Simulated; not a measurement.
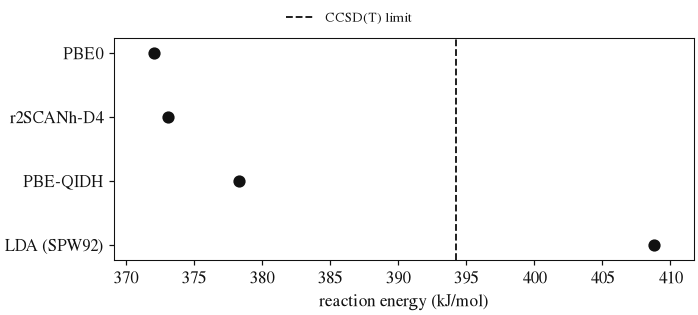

Electronic reaction energy of Si₂H₅O₂F (O[Si](O)(F)[SiH3]) → H ([H]) [doublet] + Si₂H₄O₂F (O[Si](O)(F)[SiH2]) [doublet] (SMILES in brackets) at several levels (functionals in def2-TZVPP unless a basis is named), isolated molecules at PBE0-D4 triple-zeta geometries, minima by their frequencies, no zero-point or thermal terms. The line is frozen-core CCSD(T) at the basis limit (MP2 extrapolated from triple and quadruple zeta, plus CCSD(T) less MP2 in a smaller set). PBE-QIDH holds a correlation term that converges slowly with the basis, so part of the distance to the limit is basis error. No dispersion term is added to PBE0 and PBE-QIDH. The limit lies 7.7 kJ/mol from CCSD(T)/def2-TZVPP, so the line itself is uncertain by a part of that.

### What do zero-point energy and temperature add?

Zero-point change −24.4 kJ/mol; at 298.15 K and 1 bar the CCSD(T) limit plus thermal terms gives an enthalpy of reaction of 375.7 and a free energy of 340.6 kJ/mol (harmonic PBE0-D4 modes, ideal gas).

### Give the values.

```csv
level,kJ/mol,less CCSD(T) limit
PBE0,372.0,−22.2
r2SCANh-D4,373.1,−21.1
PBE-QIDH,378.3,−16.0
LDA (SPW92),408.8,14.5
CCSD(T) limit,394.2,0.0
```
